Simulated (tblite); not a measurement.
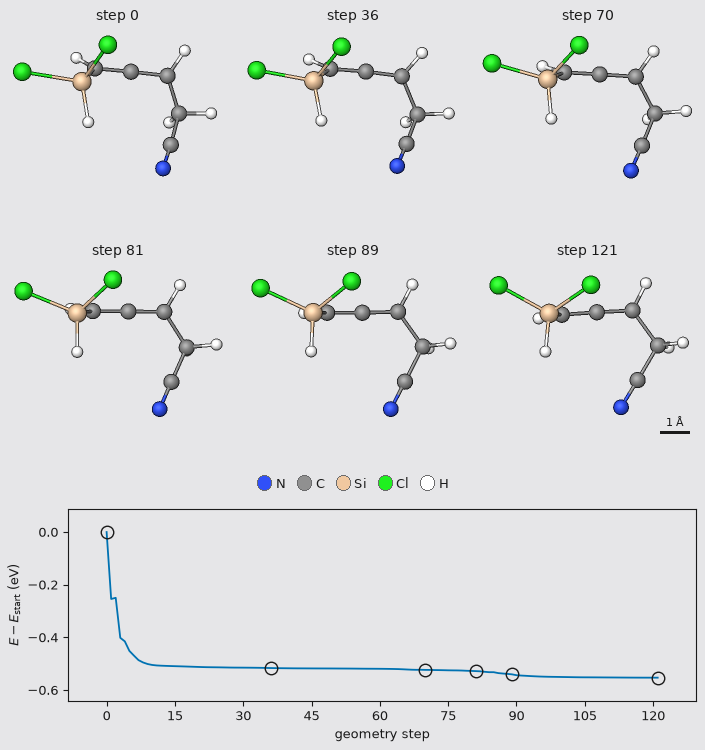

Frames of a relaxation of C₅H₅Cl₂NSi, marked on the history of the run. A ball-and-stick model, seen from a free direction.

Method: GFN2-xTB geometry optimisation, gas phase (tblite 0.8.0). 

What happens along the run?

The atom that moves furthest after the best rigid fit is an H atom (1.09 Å). Largest moves by element: H 1.09 Å, N 1.02 Å, Cl 0.79 Å, C 0.46 Å, Si 0.25 Å. Near-neighbour distances that change, for instance: Cl–Si 2.117 → 2.018 Å, C–Si 1.813 → 1.887 Å, C–C 1.448 → 1.512 Å, C–C 1.485 → 1.441 Å. Bond angles that change, for instance: C–C–H 128.6° → 115.5°, Si–C–H 128.0° → 117.7°, C–C–C 115.8° → 123.4°. Among other motions, groups turn about C–C by about 55°, C–Si by about 35°. The energy falls by 0.553 eV in 121 geometry steps. The run took 1.2 s on 1 thread of Arm Neoverse V1, on a shared host. From step 0 to 36: Si and H atoms move most (0.15 Å), energy −0.516 eV. From step 36 to 70: the N atom moves most (0.32 Å), energy −0.007 eV. From step 70 to 81: N and H atoms move most (0.33 Å), energy −0.005 eV. From step 81 to 89: an H atom moves most (0.25 Å), energy −0.012 eV. From step 89 to 121: an H atom moves most (0.24 Å), energy −0.013 eV.

```json
{"step": "0", "E − E(0), eV": "0.0000"}
{"step": "1", "E − E(0), eV": "-0.2541"}
{"step": "2", "E − E(0), eV": "-0.2496"}
{"step": "3", "E − E(0), eV": "-0.4014"}
{"step": "4", "E − E(0), eV": "-0.4150"}
{"step": "5", "E − E(0), eV": "-0.4511"}
{"step": "6", "E − E(0), eV": "-0.4690"}
{"step": "7", "E − E(0), eV": "-0.4861"}
{"step": "8", "E − E(0), eV": "-0.4950"}
{"step": "9", "E − E(0), eV": "-0.5009"}
{"step": "10", "E − E(0), eV": "-0.5045"}
{"step": "16", "E − E(0), eV": "-0.5096"}
{"step": "22", "E − E(0), eV": "-0.5130"}
{"step": "28", "E − E(0), eV": "-0.5145"}
{"step": "33", "E − E(0), eV": "-0.5152"}
{"step": "39", "E − E(0), eV": "-0.5169"}
{"step": "45", "E − E(0), eV": "-0.5176"}
{"step": "51", "E − E(0), eV": "-0.5180"}
{"step": "57", "E − E(0), eV": "-0.5188"}
{"step": "63", "E − E(0), eV": "-0.5198"}
{"step": "68", "E − E(0), eV": "-0.5230"}
{"step": "74", "E − E(0), eV": "-0.5244"}
{"step": "80", "E − E(0), eV": "-0.5271"}
{"step": "86", "E − E(0), eV": "-0.5354"}
{"step": "92", "E − E(0), eV": "-0.5456"}
{"step": "98", "E − E(0), eV": "-0.5496"}
{"step": "103", "E − E(0), eV": "-0.5511"}
{"step": "109", "E − E(0), eV": "-0.5518"}
{"step": "115", "E − E(0), eV": "-0.5525"}
{"step": "121", "E − E(0), eV": "-0.5528"}
```
